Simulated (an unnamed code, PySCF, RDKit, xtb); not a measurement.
**BCF: from the formula to a structure**

Given the formula BCF and nothing else, which arrangement of the atoms is the most stable in the gas at 298.15 K, and what are its properties?

The funnel: GFN2-xTB relaxations, single points with a density functional, relaxations at B3LYP/6-31G*, harmonic vibrations, and a last energy at a higher level. All values are calculated.

6 further runs of the same task are left out: 6 set aside as unsound or not needed.

## 1. Drawing up candidates

All bonding patterns within simple valence rules are listed by program: one Lewis structure each, at most two rings and one unusual centre or charged pair. O–O, O–halogen and N–halogen bonds and N–N–N chains are not drawn. That gives 2 candidates.

```tsv
label	SMILES	spin
c028	B#CF	singlet
c418	[C+]#[B-]F	singlet
```

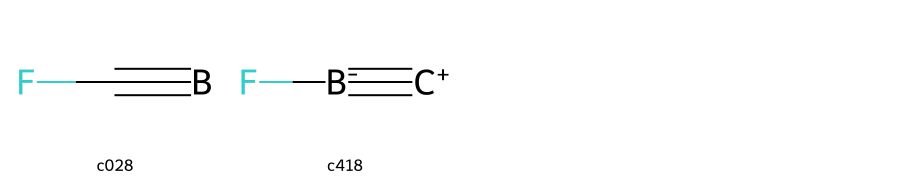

Structural formulas of the candidates.

Candidates are built by distance geometry, with a force field where one applies, in up to four conformers (letters a to d). 2 starts with atoms placed at random are added, to find patterns that the rules miss.

## 2. First filter: tight binding

All 4 starts are relaxed the same way. One of them, c028a (enumerated, embedded by distance geometry and UFF), in full:

start.xyz

```xyz
3
c028a
C      0.243035    -0.598836     2.255196
B      1.279076     0.066625     1.438755
F     -0.684729    -1.189886     2.975861
```

Run with:

```bash
xtb start.xyz --gfn 2 --opt
```

The log of the run (excerpt; [...] marks lines left out):

```text
* xtb version 6.7.1
[...]
          :  # basis functions                  12          :
[...]
          :  # electrons                        14          :
[...]
          :  Hamiltonian                  GFN2-xTB          :
[...]
          :  net charge                          0          :
          :  unpaired electrons                  0          :
[...]
   *** convergence criteria satisfied after 27 iterations ***
[...]
   *** GEOMETRY OPTIMIZATION CONVERGED AFTER 10 ITERATIONS ***
[...]
   *** convergence criteria satisfied after 3 iterations ***
[...]
         ::                     SUMMARY                     ::
         :::::::::::::::::::::::::::::::::::::::::::::::::::::
         :: total energy              -7.900307994358 Eh    ::
         :: gradient norm              0.000678260548 Eh/a0 ::
         :: HOMO-LUMO gap              0.966988105982 eV    ::
         ::.................................................::
         :: SCC energy                -7.986642517236 Eh    ::
         :: -> isotropic ES            0.025023927035 Eh    ::
         :: -> anisotropic ES          0.002724375661 Eh    ::
         :: -> anisotropic XC         -0.011804292687 Eh    ::
         :: -> dispersion             -0.000822460667 Eh    ::
         :: repulsion energy           0.086334522877 Eh    ::
         :: add. restraining           0.000000000000 Eh    ::
         :: total charge               0.000000000022 e     ::
         :::::::::::::::::::::::::::::::::::::::::::::::::::::
[...]
         7        2.0000           -0.3789402             -10.3115 (HOMO)
         8                         -0.3434041              -9.3445 (LUMO)
[...]
     #   Z          covCN         q      C6AA      α(0)
     1   6          1.692    -0.014    31.851     9.143
     2   5          0.908     0.182    57.944    16.013
     3   9          0.784    -0.167    10.903     3.900
[...]
     #   Z sym  total        # sym  WBO       # sym  WBO       # sym  WBO
 ---------------------------------------------------------------------------
     1   6      3.745 --     2      2.729     3      1.016
     2   5      2.929 --     1      2.729     3      0.200
     3   9      1.216 --     1      1.016     2      0.200
 ---------------------------------------------------------------------------
[...]
molecular dipole:
                 x           y           z       tot (Debye)
 q only:        0.586       0.378      -0.465
   full:        1.379       0.650      -0.579       4.146
molecular quadrupole (traceless):
[...]
          | TOTAL ENERGY               -7.900307994358 Eh   |
          | GRADIENT NORM               0.000678260548 Eh/α |
          | HOMO-LUMO GAP               0.966988105982 eV   |
           -------------------------------------------------
[...]
```

## 3. The minima found

4 of the 4 relaxations converged; 2 ended on a minimum already found. 2 distinct structures remain:

```tsv
label	start	SMILES after	spin	energy (kcal/mol)
c498	random and drawn	B#CF	singlet	0.0
c418a	drawn	[C+]#[B-]F	singlet	0.9
```

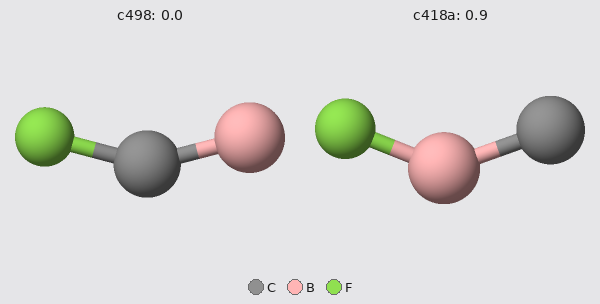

The 2 lowest minima that did not fall apart, with their GFN2-xTB energies in kcal/mol.

## 4. Single points on the low minima

A choice of the minima (the low ones first, few conformers of a pattern, up to a cap) and the lowest that fell apart get a single point at r2SCAN-D4/def2-SVP on the tight-binding geometry, and one at HF/STO-3G for comparison. The lowest singlets are also tried as triplets at the same geometry (label ending in t). The first, c498:

input.yaml

```yaml
crystal:
  periodic: [false, false, false]
  atoms:
    - {symbol: C, position_ang: [0.048118, 0.208196, 1.016539]}
    - {symbol: B, position_ang: [1.087058, -0.595471, 0.981026]}
    - {symbol: F, position_ang: [-0.491636, 1.391935, 0.826704]}
basis:
  gaussian:
    orbitals: def2-SVP
scf:
  lower_state_search: off
hamiltonian:
  xc: {name: r2SCAN}
  dispersion: d4
output: {orbitals: {seedname: orbitals}}
```

Run with:

```bash
dft run input.yaml --threads 1 --pin off --max-ram 2610MiB --events-out events.jsonl --progress --plain --runs-dir runs
```

The log of the run (excerpt; [...] marks lines left out):

```text
Warning: RAYON_NUM_THREADS=1 ignored (pool sized by the plan → 1); use --threads N
Functional definition: r2SCAN
  name "r2SCAN"
[...]
460 factors; their error is unknown
[...]
mean field -4416.37968693 eV, -162.2989599648 hartree, gradient 2.0e-6 eV, S^2 0.000000; 0 other end points of the search recorded, 0 dependent functions left out
reference -4416.37969296 eV, -162.2989601866 hartree; 10, 10 occupied and 32, 32 virtual orbitals, 460 factors
Total energy: -4416.38719483 eV, -162.2992358753 hartree
Checks for a lower state left out: stability, starts, cluster_reference, orbital_swaps, neighbouring_geometries, increment
```

It took 1.4 s on 1 thread of Arm Neoverse N1, shared host.

Relative energies in kcal/mol, each column from its lowest structure that stays in one piece:

```tsv
label	SMILES	spin	GFN2-xTB	HF/STO-3G	r2SCAN-D4/def2-SVP
c418at	[C+]#[B-]F	triplet	–	–	0.0
c418a	[C+]#[B-]F	singlet	0.9	0.0	32.5
c498t	B#CF	triplet	–	–	36.3
c498	B#CF	singlet	0.0	57.2	70.1
```

## 5. Relaxing the best candidates

3 candidates are relaxed at B3LYP/6-31G* (chosen among the lowest in one piece, with other spins of them). The first, c418at:

input.yaml

```yaml
crystal:
  periodic: [false, false, false]
  atoms:
    - {symbol: C, position_ang: [0.401899, -0.744862, 0.933645]}
    - {symbol: B, position_ang: [0.529563, -0.399022, 2.262404]}
    - {symbol: F, position_ang: [-0.106070, -0.585917, 3.374496]}
basis:
  gaussian:
    orbitals: 6-31G_st_-spherical.json
magnetization:
  spin_polarized: true
  initial_magnetization: 2
hamiltonian:
  xc: {name: B3LYP}
relax:
  f_tol: 0.003
```

The basis set 6-31G* is read from a file made from the Basis Set Exchange's data (not shown).

Run with:

```bash
dft run input.yaml --threads 1 --pin off --max-ram 2610MiB --events-out events.jsonl --progress --plain --runs-dir runs
```

The log of the run (excerpt; [...] marks lines left out):

```text
Warning: RAYON_NUM_THREADS=1 ignored (pool sized by the plan → 1); use --threads N
[...]
Functional definition: B3LYP
  name "B3LYP"
[...]
455 factors; integrals over basis functions are off by at most 3.0e-4 eV
[...]
mean field -4424.98735353 eV, -162.6152858781 hartree, gradient 6.1e-5 eV, S^2 2.011376; 4 other end points of the search recorded, 0 dependent functions left out
[...]
reference -4424.98750814 eV, -162.6152915598 hartree; 11, 9 occupied and 31, 33 virtual orbitals, 455 factors
relax step   1: F+E_penalty+E_count = -4424.98735353 eV  Δ(F+E_penalty+E_count) = +0.000e0 eV  max|allowed force component| = 4.018e0 eV/Å  Δτ_max = 0.0000 Å  (74 SCF iters, accepted)
[...]
relax step   6: F+E_penalty+E_count = -4425.44771116 eV  Δ(F+E_penalty+E_count) = -1.167e-2 eV  max|allowed force component| = 2.069e-2 eV/Å  Δτ_max = 0.0901 Å  (41 SCF iters, accepted)
[...]
relax step   7: F+E_penalty+E_count = -4425.44775837 eV  Δ(F+E_penalty+E_count) = -4.721e-5 eV  max|allowed force component| = 1.876e-3 eV/Å  Δτ_max = 0.0059 Å  (31 SCF iters, accepted)
455 factors; integrals over basis functions are off by at most 3.5e-4 eV
[...]
mean field -4425.44775837 eV, -162.6322054439 hartree, gradient 2.7e-5 eV, S^2 2.004208; 3 other end points of the search recorded, 0 dependent functions left out
[...]
reference -4425.44791382 eV, -162.6322111567 hartree; 11, 9 occupied and 31, 33 virtual orbitals, 455 factors
Total energy: -4425.44791382 eV, -162.6322111567 hartree
Atom 0 at     0.548367    -0.675165     0.811460 Å, force     0.000513     0.000055    -0.001381 eV/Å
Atom 1 at     0.263521    -0.572033     2.250672 Å, force    -0.000417    -0.000366    -0.000496 eV/Å
Atom 2 at     0.013504    -0.482603     3.508413 Å, force    -0.000096     0.000311     0.001876 eV/Å
Dipole moment:    -0.104337     0.037890     0.527747 e Å
```

Wall time 16 s (1 thread of Arm Neoverse N1, shared host).

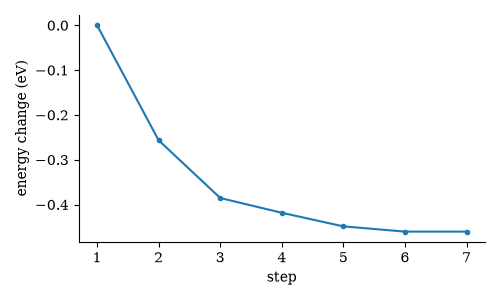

Energy along the run, all evaluated steps.

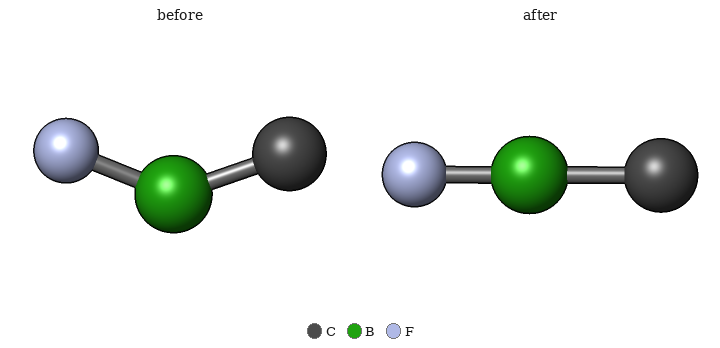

Before and after, at one scale.

After the run. Bond lengths: C1–B2 1.471 Å, B2–F3 1.285 Å. Angles: C1–B2–F3 179.9°.

## 6. Ranking at B3LYP/6-31G*

```tsv
label	spin	r2SCAN-D4/def2-SVP (kcal/mol)	B3LYP/6-31G*, relaxed (kcal/mol)	time
c418at	triplet	0.0	0.0	16 s
c418a	singlet	32.5	26.5	7.2 s
c498t	triplet	36.3	47.0	67 s
```

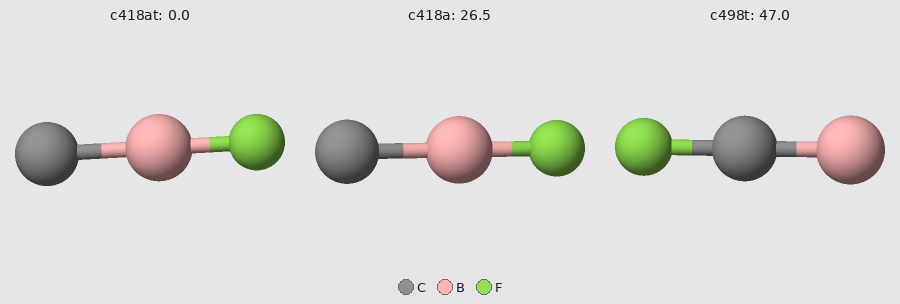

The relaxed structures, with energies at B3LYP/6-31G* in kcal/mol.

## 7. Are they minima? Harmonic frequencies

The lowest few in one piece go on as finalists. Harmonic vibrations at B3LYP/6-31G* test each finalist and give the zero-point energy and the thermal terms. The first, c418at:

input.yaml

```yaml
basis:
  gaussian:
    orbitals: 6-31G_st_-spherical.json
crystal:
  periodic: [false, false, false]
  atoms:
    - {symbol: C, position_ang: [0.000000, 0.000000, -1.408988]}
    - {symbol: B, position_ang: [0.000000, 0.000000, 0.061762]}
    - {symbol: F, position_ang: [0.000000, 0.000000, 1.347226]}
magnetization:
  spin_polarized: true
  initial_magnetization: 2
hamiltonian:
  xc: {name: B3LYP}
scf:
  lower_state_search: off
phonons: {}
```

The basis set 6-31G* is read from a file made from the Basis Set Exchange's data (not shown).

Run with:

```bash
dft run input.yaml --threads 1 --pin off --max-ram 2610MiB --events-out events.jsonl --progress --plain --runs-dir runs
```

The log of the run (excerpt; [...] marks lines left out):

```text
Warning: RAYON_NUM_THREADS=1 ignored (pool sized by the plan → 1); use --threads N
[... 2 set-up lines as earlier in the session ...]
[...]
454 factors; integrals over basis functions are off by at most 3.5e-4 eV
[...]
mean field -4425.44775842 eV, -162.6322054456 hartree, gradient 3.8e-6 eV, S^2 2.004208; 0 other end points of the search recorded, 0 dependent functions left out
[...]
reference -4425.44791387 eV, -162.6322111583 hartree; 11, 9 occupied and 31, 33 virtual orbitals, 454 factors
[...]
454 factors; integrals over basis functions are off by at most 3.5e-4 eV
mean field -4425.44775780 eV, -162.6322054231 hartree, gradient 2.2e-6 eV, S^2 2.004208; 0 other end points of the search recorded, 0 dependent functions left out
[...]
reference -4425.44791326 eV, -162.6322111358 hartree; 11, 9 occupied and 31, 33 virtual orbitals, 454 factors
[...]
454 factors; integrals over basis functions are off by at most 3.5e-4 eV
[...]
reference -4425.44775585 eV, -162.6322053513 hartree; 11, 9 occupied and 31, 33 virtual orbitals, 454 factors
[...]
454 factors; integrals over basis functions are off by at most 3.4e-4 eV
mean field -4425.44758930 eV, -162.6321992306 hartree, gradient 1.8e-6 eV, S^2 2.004199; 0 other end points of the search recorded, 0 dependent functions left out
[...]
reference -4425.44774479 eV, -162.6322049447 hartree; 11, 9 occupied and 31, 33 virtual orbitals, 454 factors
Total energy: -4425.44791387 eV, -162.6322111583 hartree
Atom 0 at     0.000000     0.000000    -1.408988 Å, force     0.000000     0.000000    -0.001439 eV/Å
Atom 1 at     0.000000     0.000000     0.061762 Å, force    -0.000000    -0.000000    -0.000447 eV/Å
Atom 2 at     0.000000     0.000000     1.347226 Å, force     0.000000     0.000000     0.001885 eV/Å
Dipole moment:     0.000000    -0.000000     0.539296 e Å
Vibrations: 175.62 175.62 876.27 1684.29 cm⁻¹, zero-point energy 0.180508 eV
Checks for a lower state left out: stability, starts, cluster_reference, orbital_swaps, neighbouring_geometries, increment
```

Wall time 21 s (1 thread of Arm Neoverse N1, shared host).

## 8. Zero-point energy and free-energy terms

At 298.15 K and 1 atm, ideal gas, rigid rotor and harmonic oscillator:

```tsv
label	SMILES	spin	point group	lowest mode (cm⁻¹)	zero-point (kcal/mol)	G − E (kcal/mol)
c418at	[C][B][F] ‡	triplet	C∞v	176	4.2	-10.6
c418a	[C][B][F] ‡	singlet	C∞v	226	4.4	-9.4
c498t	B#CF	triplet	C∞v	148	5.0	-9.5
```

‡ marks the bonded skeleton alone, with all bonds drawn single: no Lewis structure was assigned that passes a check against the bond lengths.

## 9. Last filter: a higher level

Each finalist gets a single point at CCSD(T)/def2-TZVPP.

c418at, CCSD(T)/def2-TZVPP:

input.yaml

```yaml
crystal:
  periodic: [false, false, false]
  atoms:
    - {symbol: C, position_ang: [0.000000, 0.000000, -1.408988]}
    - {symbol: B, position_ang: [0.000000, 0.000000, 0.061762]}
    - {symbol: F, position_ang: [0.000000, 0.000000, 1.347226]}
basis:
  gaussian:
    orbitals: def2-TZVPP
magnetization:
  spin_polarized: true
  initial_magnetization: 2
correlation:
  method: ccsd_t
  frozen_orbitals: {C: 1, F: 1, B: 1}
scf:
  omitted_lower_state_checks: [cluster_reference]
```

Run with:

```bash
dft run input.yaml --threads 1 --pin off --max-ram 2610MiB --events-out events.jsonl --progress --plain --runs-dir runs
```

The log of the run (excerpt; [...] marks lines left out):

```text
Warning: RAYON_NUM_THREADS=1 ignored (pool sized by the plan → 1); use --threads N
Functional definition: HF
  name "HF"
[...]
605 factors; integrals over basis functions are off by at most 1.5e-3 eV
[...]
mean field -4406.62826932 eV, -161.9406019776 hartree, gradient 1.9e-6 eV, S^2 2.012249; 4 other end points of the search recorded, 0 dependent functions left out
3 core orbitals not correlated: weight in the atoms' cores, before any rotation towards them, 1.000 or more for the frozen orbitals, at most 0.000 for the correlated occupied ones
reference -4406.62826932 eV, -161.9406019776 hartree; 8, 6 occupied and 82, 84 virtual orbitals, 605 factors
second order -11.49291608 eV of doubles, -0.00000000 eV of singles
cycle   1  -11.68768219 eV  change   -1.9e-1 eV  update   8.2e-2
[...]
cycle  12  -12.04943240 eV  change   -1.9e-6 eV  update   3.5e-6
perturbative correction -0.44964235 eV, -0.0165240515 hartree
Total energy: -4419.12734406 eV, -162.3999345022 hartree
Checks for a lower state left out: cluster_reference
```

It took 12 s on 1 thread of Arm Neoverse N1, shared host; peak memory 0.45 GiB.

## 10. c418a at CCSD(T)/def2-TZVPP

input.yaml

```yaml
crystal:
  periodic: [false, false, false]
  atoms:
    - {symbol: C, position_ang: [0.000000, 0.000000, -1.414698]}
    - {symbol: B, position_ang: [0.000000, 0.000000, 0.063155]}
    - {symbol: F, position_ang: [0.000000, 0.000000, 1.351543]}
basis:
  gaussian: {orbitals: def2-TZVPP}
correlation: {method: ccsd_t, frozen_orbitals: {C: 1, F: 1, B: 1}}
```

Run with:

```bash
dft run input.yaml --threads 1 --pin off --max-ram 2610MiB --events-out events.jsonl --progress --plain --runs-dir runs
```

The log of the run (excerpt; [...] marks lines left out):

```text
Warning: RAYON_NUM_THREADS=1 ignored (pool sized by the plan → 1); use --threads N
[... 2 set-up lines as earlier in the session ...]
[...]
605 factors; integrals over basis functions are off by at most 1.5e-3 eV
[...]
mean field -4404.98513447 eV, -161.8802178855 hartree, gradient 3.0e-6 eV, S^2 0.000000; 5 other end points of the search recorded, 0 dependent functions left out; unrestricted orbitals would lower it
[...]
determinant -4404.98513447 eV, -161.8802178855 hartree, with singles and doubles -4417.77094966 eV, -162.3500879273 hartree
determinant -4400.47253686 eV, -161.7143829823 hartree, with singles and doubles -4414.95452423 eV, -162.2465862017 hartree
unrestricted determinant -4406.18397739 eV, -161.9242745505 hartree, S^2 1.0117
3 core orbitals not correlated: weight in the atoms' cores, before any rotation towards them, 1.000 or more for the frozen orbitals, at most 0.000 for the correlated occupied ones
reference -4404.98513447 eV, -161.8802178855 hartree; 7, 7 occupied and 83, 83 virtual orbitals, 605 factors
second order -12.00714544 eV of doubles, -0.00000000 eV of singles
cycle   1  -12.68527499 eV  change    -1.1e0 eV  update   2.4e-2
[...]
cycle  12  -12.71923726 eV  change    9.5e-6 eV  update   1.1e-5
perturbative correction -0.50720223 eV, -0.0186393382 hartree
Total energy: -4418.21157395 eV, -162.3662805714 hartree
```

Run time: 6.9 s. Hardware: 1 thread of Arm Neoverse N1, shared host.

For c418a the log finds that unrestricted Hartree-Fock orbitals lie lower, a sign to watch the closed-shell reference there.

## 11. Free energies and the winner

Energies in kcal/mol from c418at; G adds the thermal terms to the CCSD(T)/def2-TZVPP energy. The columns left of the relaxed level are at the tight-binding geometries.

```tsv
label	SMILES	spin	r2SCAN-D4/def2-SVP	B3LYP/6-31G*	HF/def2-TZVPP	MP2/def2-TZVPP	CCSD(T)/def2-TZVPP	G	share at equilibrium	T1
c418at	[C][B][F] ‡	triplet	0.0	0.0	0.0	0.0	0.0	0.0	100.0 %	0.018
c418a	[C][B][F] ‡	singlet	32.5	26.5	37.9	26.0	21.1	22.3	< 0.1 %	0.018
c498t	B#CF	triplet	36.3	47.0	53.0	48.0	47.8	48.9	< 0.1 %	0.030
```

‡ marks the bonded skeleton alone, with all bonds drawn single: no Lewis structure was assigned that passes a check against the bond lengths.

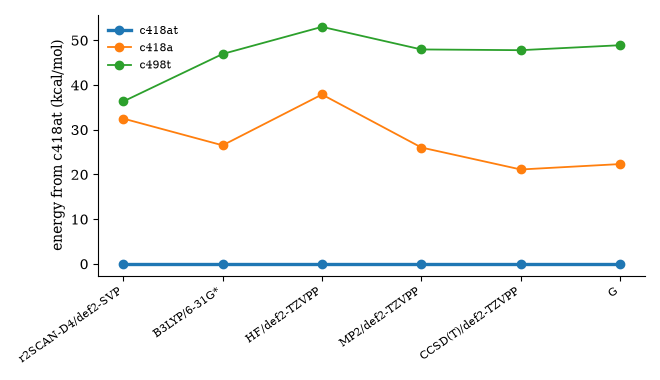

The finalists at each level, measured from c418at.

Lowest found: c418at, `[C][B][F]` ‡, a triplet of point group C∞v. Bond lengths: C1–B2 1.471 Å, B2–F3 1.285 Å. Angles: C1–B2–F3 180.0°.

```xyz
3

C     0.0000    0.0000   -1.4090
B     0.0000    0.0000    0.0618
F     0.0000    0.0000    1.3472
```

‡ marks the bonded skeleton alone, with all bonds drawn single: no Lewis structure was assigned that passes a check against the bond lengths.

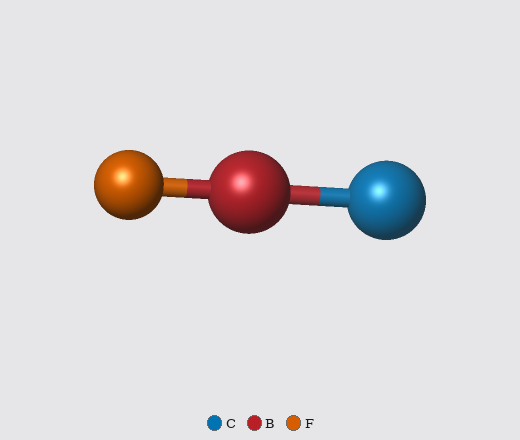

The lowest structure found, seen from a chosen angle (carbon blue, boron red, fluorine orange).

## 12. Density, orbitals and dipole (PBE0/def2-TZVPD)

input.yaml

```yaml
crystal:
  periodic: [false, false, false]
  atoms:
    - {symbol: C, position_ang: [0.000000, 0.000000, -1.408988]}
    - {symbol: B, position_ang: [0.000000, 0.000000, 0.061762]}
    - {symbol: F, position_ang: [0.000000, 0.000000, 1.347226]}
basis:
  gaussian: {orbitals: def2-TZVPD}
total_charge: 0
magnetization: {spin_polarized: true, initial_magnetization: 2}
hamiltonian: {xc: {name: PBE0}}
output: {forces: true, orbitals: {seedname: orbitals}}
```

Run with:

```bash
dft run input.yaml --threads 1 --pin off --max-ram 2610MiB --events-out events.jsonl --progress --plain --runs-dir runs
```

The log of the run (excerpt; [...] marks lines left out):

```text
Warning: RAYON_NUM_THREADS=1 ignored (pool sized by the plan → 1); use --threads N
Functional definition: PBE0
  name "PBE0"
[...]
536 factors; their error is unknown
[...]
mean field -4422.54893152 eV, -162.5256755221 hartree, gradient 2.1e-5 eV, S^2 2.007147; 1 other end points of the search recorded, 0 dependent functions left out
[...]
reference -4422.54896472 eV, -162.5256767421 hartree; 11, 9 occupied and 103, 105 virtual orbitals, 536 factors
Total energy: -4422.54896472 eV, -162.5256767421 hartree
Atom 0 at     0.000000     0.000000    -1.408988 Å, force    -0.000000     0.000000     0.178548 eV/Å
Atom 1 at     0.000000     0.000000     0.061762 Å, force     0.000000    -0.000000     0.395743 eV/Å
Atom 2 at     0.000000     0.000000     1.347226 Å, force    -0.000000    -0.000000    -0.574291 eV/Å
Dipole moment:    -0.000000     0.000000     0.563867 e Å
```

Run time: 5.1 s. Hardware: 1 thread of Arm Neoverse N1, shared host.

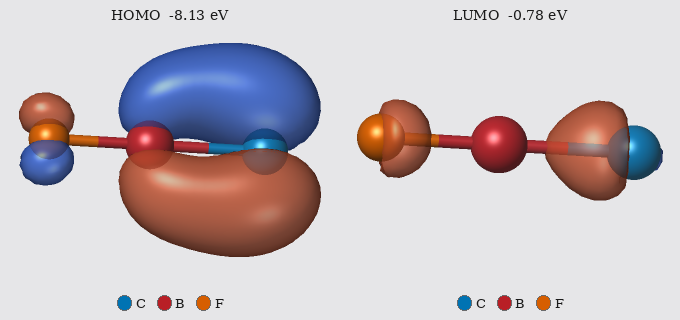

Frontier orbitals of this run (spin up), surfaces at ±0.2 Å^-3/2.

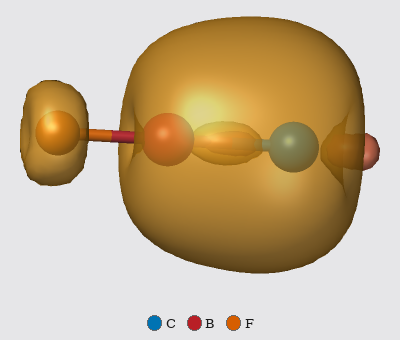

Spin density, surfaces at ±0.03 e/Å³.

[end of part 1 of 2]
